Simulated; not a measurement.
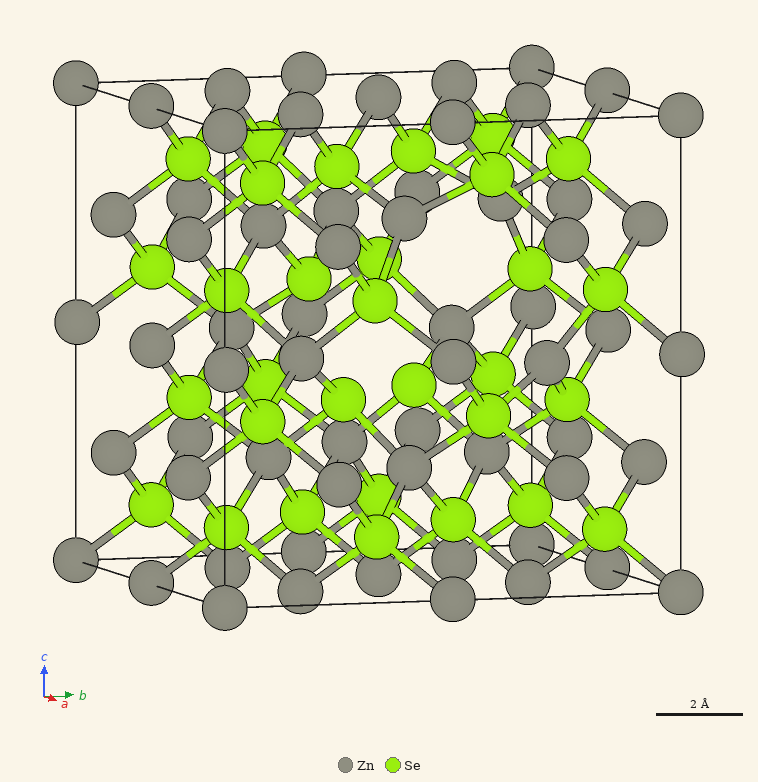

The structure as given in the input (ball-and-stick view of the cell of the calculation, seen slightly off an axis). An atom can appear more than once, as a periodic image.

# Single-point calculation, with input and output: Zn31Se31

- system: Zn31Se31 (defect cell, 62 atoms in the cell)
- method: DFT, r2SCAN, PAW, plane waves

**What the program printed**
```
Pseudopotentials: kind: paw
Functional definition: r2SCAN
  parameter k0 = 0.174
  parameter k1 = 0.065
  parameter a1 = 4.9479
  exchange = r2scan_x(k0 = k0, k1 = k1, a1 = a1)
  correlation = r2scan_c
Crystal: 62 atoms, lattice volume = 1430.196 Å³
Basis set: ecut = 500 eV, 36257 PW (Γ), exchange–correlation on 360×360×360 points (64 copies of the dense FFT grid, shifted against one another)
Bands: 521, of which v1, the nominal top of the filled ones, is band 434 counted from 1 (433 counted from 0)
Symmetry: 1 space group operations
k-points: 1
Non-local potential: Zn, projectors of the file, l = 0: 2, l = 1: 2, l = 2: 3, l = 3: 1
Non-local potential: Se, projectors of the file, l = 0: 2, l = 1: 2, l = 2: 3, l = 3: 1
PAW form: soft (Blöchl's): semilocal exchange-correlation on the pseudo side does not see the compensation charge
PAW frozen core: Zn, regenerated for the run's functional (the file was generated under x = pbe(κ = 0.804, μ = 0.2195149727645171), c = pbe(β = 0.06672455060314922))
PAW frozen core: Se, regenerated for the run's functional (the file was generated under x = pbe(κ = 0.804, μ = 0.2195149727645171), c = pbe(β = 0.06672455060314922))
PAW one-centre angular grid: Zn, 590 points (default); XC on 261 of its mesh's 2673 points in the sphere
PAW one-centre angular grid: Se, 590 points (default); XC on 160 Gauss nodes
Initial density: superposition of atomic densities (neutral atoms: chi_scale 0, normalization atom), corrected by the library's trained network
Initial wavefunctions: pseudopotential atomic-orbital guess
Functional: x = r2scan, c = r2scan; τ floored in thin density (d = 2e-4 eV/Å³)
SCF iter   1: F=—  HF=-272968.008840 eV  |F-HF|=—  |Δ(HF+E_count)|=         —  Δρ=1.38e-2  dr2=1.35e0  dr2_τ=1.80e-1  ethr=1.77e-3  ⟨swp⟩=6.0  Hψ=2055  notcnv=0  defer=15
preconditioner: auto → Resta (q_TF=auto, 2.510 Å⁻¹)  ε∞=4.9  [insulator: Δε(μ)=2.710 eV  Ē_g=11.729 eV  σ=0.010 eV  W_gap=1.00  n_scr=388 (ndim 8)  ℏωp=23.2 eV  f_vac=0.128  D(μ)=0.00/eV (n_scr^D=0)  ε∞_Penn≈4.9]
SCF iter   2: F=—  HF=-272967.945533 eV  |F-HF|=—  |Δ(HF+E_count)|=   6.33e-2  Δρ=2.04e-3  dr2=8.47e-2  dr2_τ=5.76e-3  ethr=1.56e-4  ⟨swp⟩=2.0  Hψ=854  notcnv=0  defer=81
SCF iter   3: F=—  HF=-272967.909014 eV  |F-HF|=—  |Δ(HF+E_count)|=   3.65e-2  Δρ=3.00e-3  dr2=7.45e-2  dr2_τ=2.89e-4  ethr=9.75e-6  ⟨swp⟩=3.0  Hψ=696  notcnv=0  defer=81
SCF iter   4: F=—  HF=-272967.904708 eV  |F-HF|=—  |Δ(HF+E_count)|=   4.31e-3  Δρ=1.06e-3  dr2=1.24e-2  dr2_τ=8.64e-5  ethr=8.59e-6  ⟨swp⟩=3.0  Hψ=880  notcnv=0  defer=81
SCF iter   5: F=—  HF=-272967.904244 eV  |F-HF|=—  |Δ(HF+E_count)|=   4.64e-4  Δρ=2.13e-4  dr2=8.29e-4  dr2_τ=1.50e-5  ethr=1.42e-6  ⟨swp⟩=2.0  Hψ=880  notcnv=0  defer=81
SCF iter   6: F=—  HF=-272967.900559 eV  |F-HF|=—  |Δ(HF+E_count)|=   3.68e-3  Δρ=8.95e-5  dr2=1.54e-4  dr2_τ=1.40e-6  ethr=9.55e-8  ⟨swp⟩=2.0  Hψ=533  notcnv=0  defer=81
SCF iter   7: F=—  HF=-272967.900582 eV  |F-HF|=—  |Δ(HF+E_count)|=   2.28e-5  Δρ=4.67e-5  dr2=2.40e-5  dr2_τ=1.63e-7  ethr=1.78e-8  ⟨swp⟩=2.0  Hψ=734  notcnv=0  defer=81
SCF iter   8: F=—  HF=-272967.903304 eV  |F-HF|=—  |Δ(HF+E_count)|=   2.72e-3  Δρ=1.61e-5  dr2=4.21e-6  dr2_τ=4.19e-8  ethr=2.76e-9  ⟨swp⟩=2.0  Hψ=769  notcnv=0  defer=81
SCF iter   9: F=—  HF=-272967.903307 eV  |F-HF|=—  |Δ(HF+E_count)|=   3.48e-6  Δρ=5.97e-6  dr2=8.72e-7  dr2_τ=6.72e-9  ethr=4.86e-10  ⟨swp⟩=2.0  Hψ=734  notcnv=0  defer=81
SCF iter  10: F=—  HF=-272967.903308 eV  |F-HF|=—  |Δ(HF+E_count)|=   9.77e-7  Δρ=2.28e-6  dr2=1.60e-7  dr2_τ=3.44e-9  ethr=1.00e-10  ⟨swp⟩=2.0  Hψ=812  notcnv=0  defer=81
SCF iter  11: F=-272967.903309 eV  HF=-272967.903308 eV  |F-HF|=6.26e-8  |Δ(HF+E_count)|=   1.21e-7  Δρ=1.84e-6  dr2=5.85e-8  dr2_τ=4.18e-10  ethr=1.15e-11  ⟨swp⟩=11.0  Hψ=2884  notcnv=0
SCF 1 converged in 11 iterations: F = -272967.903309 eV  dr2 = 5.85e-8
  greatest PAW one-centre occupation: 1.000 electrons in one spin orbital (limit 2), on the Se atom at site 58 (counted from 0), in its partial waves of l = 2
```

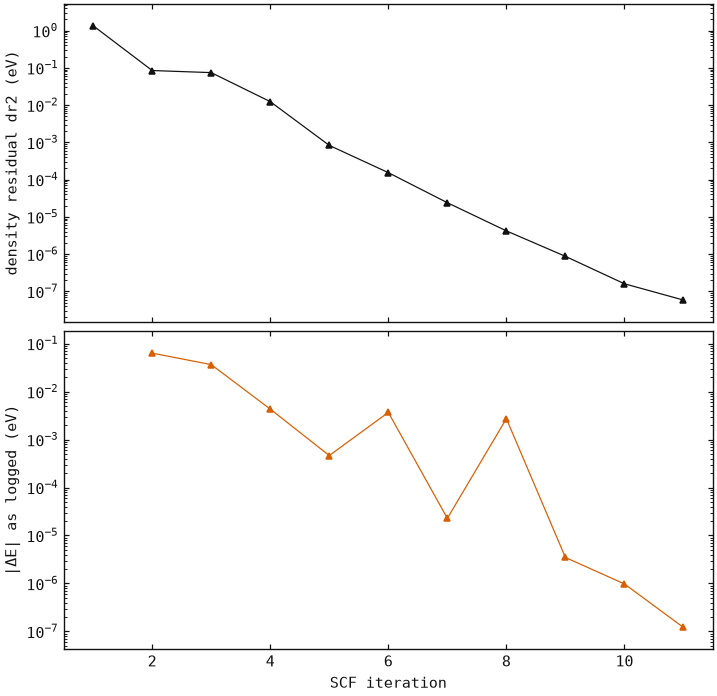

Convergence of the self-consistent field: density residual dr2 and size of the energy change against the SCF iteration. The residual falls at every step.

```
NSCF: frozen V_eff on 1 k-points
SCF converged after 11 iterations
Free energy (F): -272967.903309 eV
Harris-Foulkes:  -272967.903308 eV  (|F-HF|=6.26e-8)
Internal energy: -272967.903309 eV  (E = F + TS)
E sigma→0 (E₀):  -272967.903309 eV
Fermi energy:    7.715569 eV
--- Per-component energies (eV) ---
  E_band       = -12539.107250
  E_kinetic    = 7745.356525
  E_local      = -141179.820890  (includes V_loc(G=0)·N_el)
  E_nonlocal   = 703.469083
  E_hartree    = 65598.001741
  E_xc         = -6895.104633
  E_vxc        = -4946.778820  (∫ρ·V_xc dr)
  E_paw        = -117029.131512  (= ΣΔE_a)
  E_vpaw       = -6308.807261  (= ΣTr[D̂ρ^β])
  E_aug_tail   = -0.007791  (compensation charges beyond the density's cutoff)
  E_vtau       = 251.430423  (kinetic-family band-sum trace: ∫τ·v_τ [+ j·A + Jᵃ·Aᵃ] dr)
  E_ewald      = -81850.296774
  E_core_change = -60.369059  (= ΣΔE_core)
  E_smearing   = -0.000000  (= −TS)
  E_closure    = 0.000000  (closes the sum)
  Σ components = -272967.903309   (vs F -272967.903309, Δ=0.00e0)
--- Forces (eV/Å), atoms counted from 1 ---
  atom   1  Zn     0.00870754     0.00569191     0.00557984
  atom   2  Zn     0.02772266     0.02636222    -0.00688840
  atom   3  Zn     0.02777102    -0.00748749     0.02444387
  atom   4  Zn    -0.00338607    -0.00935606    -0.00792879
  atom   5  Zn    -0.00825300     0.03048452     0.02975034
  atom   6  Zn    -0.00856422    -0.00035188    -0.00587609
  atom   7  Zn    -0.00889748    -0.00869265    -0.00197678
  atom   8  Zn     0.00330214     0.00774564     0.01069586
  atom   9  Zn     0.02151085     0.02218938     0.01640496
  atom  10  Zn    -0.00209287    -0.01042072     0.01083557
  atom  11  Zn     0.02563100    -0.04209411    -0.01187292
  atom  12  Zn    -0.00308479    -0.00776676     0.01962091
  atom  13  Zn    -0.03892485     0.02743920    -0.01417929
  atom  14  Zn    -0.00533178    -0.00728632     0.01243524
  atom  15  Zn    -0.03239881    -0.03916313     0.01300523
  atom  16  Zn     0.00482143     0.00888122     0.00880425
  atom  17  Zn    -0.00723011     0.01732816    -0.00542407
  atom  18  Zn     0.02149661     0.00767388     0.02401416
  atom  19  Zn     0.02919231    -0.01394304    -0.03326698
  atom  20  Zn     0.00137167     0.02048456    -0.01024488
  atom  21  Zn    -0.00480399     0.01352897    -0.00836917
  atom  22  Zn    -0.03285064    -0.01381264     0.02596524
  atom  23  Zn    -0.03638923     0.01513307    -0.03271879
  atom  24  Zn     0.00952227     0.00617767     0.00675150
  atom  25  Zn     0.01808471    -0.00585357    -0.00298475
  atom  26  Zn     0.02051631    -0.00133777    -0.01107562
  atom  27  Zn     0.01329664    -0.00865832    -0.01315398
  atom  28  Zn     0.01843517     0.01988590     0.02065400
  atom  29  Zn    -0.01558283     0.03235906    -0.03332127
  atom  30  Zn    -0.01343858    -0.03517501     0.02774264
  atom  31  Zn     0.01634600    -0.03471998    -0.03405739
  atom  32  Se    -0.00588221    -0.00472034    -0.00877819
  atom  33  Se    -0.00164744    -0.00030956    -0.00968924
  atom  34  Se    -0.00379545    -0.00523739    -0.00332394
  atom  35  Se    -0.02224914     0.02055561     0.01314359
  atom  36  Se    -0.01101256    -0.00220163    -0.00777789
  atom  37  Se     0.01974172    -0.02401612     0.01265276
  atom  38  Se     0.01574131     0.01454278    -0.02111214
  atom  39  Se    -0.00206313    -0.00051785    -0.01872326
  atom  40  Se    -0.03015586    -0.03337660     0.06319750
  atom  41  Se    -0.00081255    -0.00250176    -0.01909626
  atom  42  Se     0.04533598    -0.00660058     0.02982427
  atom  43  Se    -0.00397814    -0.00281536    -0.02213892
  atom  44  Se    -0.00559672     0.04110052     0.02622828
  atom  45  Se    -0.00579383    -0.00669815     0.00098649
  atom  46  Se    -0.03291551    -0.02778513    -0.00078802
  atom  47  Se    -0.00067571    -0.01523561    -0.00749883
  atom  48  Se     0.00669229    -0.02438582    -0.00347564
  atom  49  Se    -0.02514089     0.07148524    -0.02671455
  atom  50  Se     0.03438827     0.03792178     0.00549909
  atom  51  Se    -0.00516281    -0.02562611     0.00033930
  atom  52  Se    -0.00509501     0.00188163    -0.00566664
  atom  53  Se    -0.01319192     0.03133669     0.04885951
  atom  54  Se    -0.03856228    -0.00448888    -0.02754737
  atom  55  Se    -0.01852782     0.00011902    -0.00723300
  atom  56  Se    -0.02461199    -0.00325099    -0.00040794
  atom  57  Se    -0.02293937    -0.00083214     0.00171292
  atom  58  Se    -0.00432885    -0.00128976    -0.00020841
  atom  59  Se     0.06249226    -0.03285909    -0.02620845
  atom  60  Se     0.03175049     0.04348610    -0.01291206
  atom  61  Se     0.02475998    -0.01402853     0.04263118
  atom  62  Se    -0.00327674    -0.03891052    -0.03915162
  max |Σ_I F_I| component: 1.45e-5 eV/Å
--- Band table (eV) ---
  k-point 0: bands = ["-41.5689", "-41.5683", "-41.5680", "-41.5566", "-41.5561", "-41.5557", "-41.5536", "-41.5529", "-41.5527", "-41.5303", ... 311 levels left out ..., "0.1763", "0.1863", "0.1917", "0.2046", "0.2046", "0.2203", "0.2238", "0.2239", "0.2465", "0.2466", "0.2590", "0.2634", "0.2728", "0.2755", "0.2757", "0.3291", "0.3294", "0.3389", "0.3625", "0.3627", "1.0307", "1.2380", "1.2381", "1.4039", "1.4042", "1.4321", "1.5108", "1.5116", "1.5574",
      "1.5701", "1.6176", "1.6183", "1.6948", "1.7452", "1.7460", "1.8042", "1.8697", "1.8700", "1.9383", "2.1085", "2.1094", "2.2989", "2.4917", "2.4923", "2.5948", "2.7427", "2.7433", "3.2444", "3.2682", "3.2949", "3.2952", "3.3706", "3.3712", "3.4122", "3.5226", "3.5540", "3.5546", "3.6959", "3.6962", "3.7995", "3.7998", "3.8090", "3.9074", "3.9973", "4.0243", "4.0250", "4.0864", "4.0870", "4.1537",
      "4.1853", "4.1855", "4.2732", "4.2736", "4.2991", "4.3432", "4.4189", "4.4395", "4.4400", "4.6382", "4.6388", "4.6398", "4.6834", "4.6839", "4.6917", "4.8279", "4.8283", "4.8359", "4.8752", "4.8811", "4.8816", "4.9702", "4.9922", "4.9927", "5.0341", "5.1490", "5.1499", "5.1753", "5.1757", "5.1867", "5.2970", "5.5048", "5.5071", "5.5077", "5.5575", "5.5953", "5.5961", "5.6410", "5.6413", "5.8663",
      "5.9271", "5.9278", "6.3836", "6.3842", "9.0403", "9.2434", "9.5374", "9.9724", "9.9732", "9.9865", "10.1080", "10.1082", "10.1958", "10.1968", "10.2512", "10.2844", "10.2849", "10.3940", "10.4395", "10.4398", "10.5913", "10.5923", "10.6194", "10.7095", "10.8442", "10.8448", "10.8936", "10.8940", "10.8958", "11.0550", "11.0564", "11.0921", "11.1068", "11.1520", "11.1527", "11.1971", "11.1976", "11.2305", "11.2310", "11.4411",
      "11.4424", "11.6319", "11.7128", "11.7141", "11.9682", "11.9689", "11.9787", "12.2099", "12.2252", "12.3663", "12.3677", "12.4209", "12.4260", "12.4273", "12.5216", "12.5224", "12.5386", "12.6980", "12.8285", "12.8294", "12.8780", "12.9140", "12.9143", "12.9971", "12.9975", "13.1121", "13.1129", "13.1495", "13.3393", "13.3403", "13.3483", "13.3945", "13.3953", "13.4911", "13.5079", "13.5873", "13.5881", "13.6467", "13.6473", "13.6809",
      "13.6817", "13.7023", "13.7819", "13.7824", "13.8037", "13.9513", "13.9843", "13.9854", "14.0175", "14.1087", "14.1092"]
--- Löwdin populations: 62 sites ---
  site symbol       q [e]
     0     Zn     10.7252
     1     Zn     10.7291
     2     Zn     10.7290
     3     Zn     10.7256
     4     Zn     10.7291
     5     Zn     10.7255
     6     Zn     10.7256
     7     Zn     10.7257
     8     Zn     10.7346
     9     Zn     10.7320
    10     Zn     10.7326
    11     Zn     10.7318
    12     Zn     10.7326
    13     Zn     10.7214
    14     Zn     10.7701
    15     Zn     10.7257
    16     Zn     10.7317
    17     Zn     10.7345
    18     Zn     10.7324
    19     Zn     10.7317
    20     Zn     10.7214
    21     Zn     10.7325
    22     Zn     10.7701
    23     Zn     10.7257
    24     Zn     10.7318
    25     Zn     10.7317
    26     Zn     10.7213
    27     Zn     10.7346
    28     Zn     10.7326
    29     Zn     10.7327
    30     Zn     10.7702
    31     Se     17.0874
    32     Se     17.0839
    33     Se     17.0838
    34     Se     17.0879
    35     Se     17.0839
    36     Se     17.0878
    37     Se     17.0879
    38     Se     17.0932
    39     Se     17.0171
    40     Se     17.0858
    41     Se     17.0776
    42     Se     17.0857
    43     Se     17.0777
    44     Se     17.0897
    45     Se     17.0832
    46     Se     17.0932
    47     Se     17.0857
    48     Se     17.0171
    49     Se     17.0776
    50     Se     17.0857
    51     Se     17.0896
    52     Se     17.0774
    53     Se     17.0832
    54     Se     17.0932
    55     Se     17.0857
    56     Se     17.0858
    57     Se     17.0896
    58     Se     17.0173
    59     Se     17.0775
    60     Se     17.0775
    61     Se     17.0830
  spilling = 0.006726 (of n_electrons = 868.000000)
```

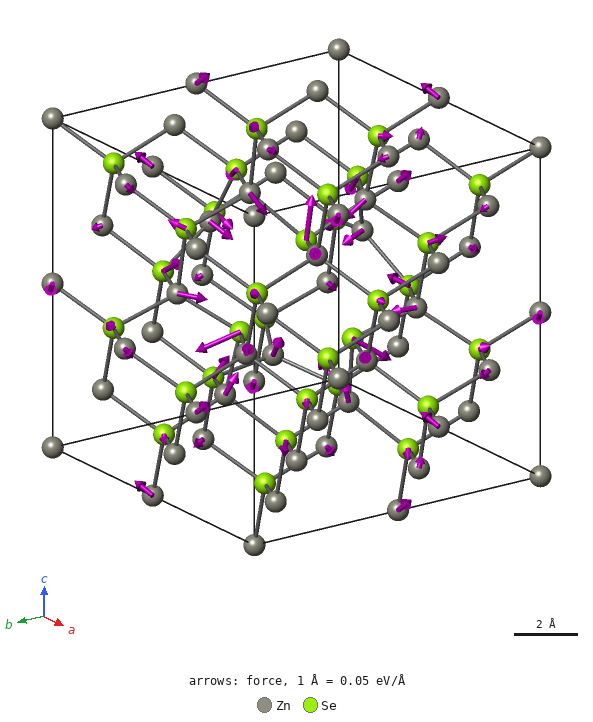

Forces on the atoms as pink arrows (ball-and-stick view of the cell of the calculation, seen at an oblique angle); the smallest are left out. The largest act on Se40, Se49, Se59 (0.08 eV/Å); Se53, Se60, Se62 (0.06 eV/Å); Se42 (0.05 eV/Å); Zn15 (0.05 eV/Å), among others. Atoms are counted from 1 in the order of the input and aren't labelled in the picture. 

This output came from the following input.

**The input**
```yaml
crystal:
  lattice:
    - [11.266746, 0.000000, 0.000000]
    - [0.000000, 11.266746, 0.000000]
    - [0.000000, 0.000000, 11.266746]
  atoms:
    - { symbol: Zn, position: [0.000325, 0.000045, 0.000343] }
    - { symbol: Zn, position: [0.002389, 0.002186, 0.499484] }
    - { symbol: Zn, position: [0.002409, 0.499278, 0.002413] }
    - { symbol: Zn, position: [0.004315, 0.500232, 0.500483] }
    - { symbol: Zn, position: [0.499518, 0.002370, 0.002531] }
    - { symbol: Zn, position: [0.500472, 0.004019, 0.500483] }
    - { symbol: Zn, position: [0.500400, 0.500196, 0.004335] }
    - { symbol: Zn, position: [0.250699, 0.250586, 0.001215] }
    - { symbol: Zn, position: [0.257732, 0.257444, 0.505302] }
    - { symbol: Zn, position: [0.248360, 0.748923, 0.001673] }
    - { symbol: Zn, position: [0.252238, 0.741906, 0.488910] }
    - { symbol: Zn, position: [0.749206, 0.247927, 0.001792] }
    - { symbol: Zn, position: [0.742035, 0.252086, 0.489046] }
    - { symbol: Zn, position: [0.747565, 0.747392, 0.004410] }
    - { symbol: Zn, position: [0.779261, 0.778938, 0.466422] }
    - { symbol: Zn, position: [0.250804, 0.000963, 0.250628] }
    - { symbol: Zn, position: [0.248214, 0.001473, 0.749263] }
    - { symbol: Zn, position: [0.257576, 0.505103, 0.257679] }
    - { symbol: Zn, position: [0.252197, 0.488734, 0.741789] }
    - { symbol: Zn, position: [0.749139, 0.001479, 0.248392] }
    - { symbol: Zn, position: [0.747543, 0.004120, 0.747546] }
    - { symbol: Zn, position: [0.741907, 0.488774, 0.252155] }
    - { symbol: Zn, position: [0.779125, 0.466189, 0.779361] }
    - { symbol: Zn, position: [0.001234, 0.250591, 0.250780] }
    - { symbol: Zn, position: [0.001639, 0.247994, 0.749272] }
    - { symbol: Zn, position: [0.001644, 0.748961, 0.248253] }
    - { symbol: Zn, position: [0.004450, 0.747325, 0.747665] }
    - { symbol: Zn, position: [0.504989, 0.257642, 0.257981] }
    - { symbol: Zn, position: [0.488960, 0.251877, 0.741996] }
    - { symbol: Zn, position: [0.488962, 0.741704, 0.252281] }
    - { symbol: Zn, position: [0.466517, 0.779107, 0.779270] }
    - { symbol: Se, position: [0.124745, 0.124550, 0.124790] }
    - { symbol: Se, position: [0.126568, 0.126363, 0.623516] }
    - { symbol: Se, position: [0.126626, 0.623242, 0.126577] }
    - { symbol: Se, position: [0.127382, 0.623901, 0.624074] }
    - { symbol: Se, position: [0.623395, 0.126523, 0.126914] }
    - { symbol: Se, position: [0.624082, 0.127149, 0.624123] }
    - { symbol: Se, position: [0.624066, 0.623911, 0.127328] }
    - { symbol: Se, position: [0.374684, 0.374579, 0.126575] }
    - { symbol: Se, position: [0.385821, 0.385473, 0.615943] }
    - { symbol: Se, position: [0.374329, 0.874592, 0.124278] }
    - { symbol: Se, position: [0.370484, 0.875185, 0.619621] }
    - { symbol: Se, position: [0.874876, 0.374063, 0.124321] }
    - { symbol: Se, position: [0.875347, 0.370366, 0.619705] }
    - { symbol: Se, position: [0.874360, 0.874226, 0.124328] }
    - { symbol: Se, position: [0.875855, 0.875511, 0.626795] }
    - { symbol: Se, position: [0.374705, 0.126171, 0.374899] }
    - { symbol: Se, position: [0.374133, 0.124132, 0.874923] }
    - { symbol: Se, position: [0.385620, 0.615667, 0.385717] }
    - { symbol: Se, position: [0.370690, 0.619234, 0.875129] }
    - { symbol: Se, position: [0.874873, 0.124186, 0.374297] }
    - { symbol: Se, position: [0.874374, 0.123967, 0.874437] }
    - { symbol: Se, position: [0.875458, 0.619292, 0.370406] }
    - { symbol: Se, position: [0.875852, 0.626608, 0.875826] }
    - { symbol: Se, position: [0.126533, 0.374517, 0.374895] }
    - { symbol: Se, position: [0.124349, 0.374109, 0.874784] }
    - { symbol: Se, position: [0.124310, 0.874655, 0.374169] }
    - { symbol: Se, position: [0.124359, 0.874094, 0.874412] }
    - { symbol: Se, position: [0.616002, 0.385635, 0.385792] }
    - { symbol: Se, position: [0.619531, 0.370155, 0.875553] }
    - { symbol: Se, position: [0.619613, 0.875159, 0.370571] }
    - { symbol: Se, position: [0.626780, 0.875825, 0.876027] }
  symmetry: { detect: false }
kpoints:
  mp_grid: { grid: [1, 1, 1], shift: [0.25, 0.25, 0.25] }
hamiltonian:
  xc: r2scan
scf:
  occupations: { method: fermi_dirac, width: 0.01 }
output:
  forces: true
  eigenvalues: true
  populations: true
  eigenstates: { kpoints: [[0.25, 0.25, 0.25]], e_range: [-6.0, 6.0], localisation: true }
```

Command:
```bash
dft run in.yaml --threads 4 --pin off --max-ram 61750MiB --runs-dir r --events-out ev --progress --plain --backend cuda --devices 0, --max-vram 37GiB
```

**Key numbers**

- outcome: converged
- electrons treated: 868
- free energy: −272967.9033 eV
- Fermi energy: 7.716 eV
- largest force (length of the vector): 0.080 eV/Å
- hardware: 1 × NVIDIA H100 80GB HBM3, 4 threads of AMD EPYC, 65 GiB of memory available, shared host
- wall time: 12 s (CPU time 23 s)
- peak memory: 3.9 GiB

The k-point mesh is coarse for a cell of this size, so the results may not be converged.
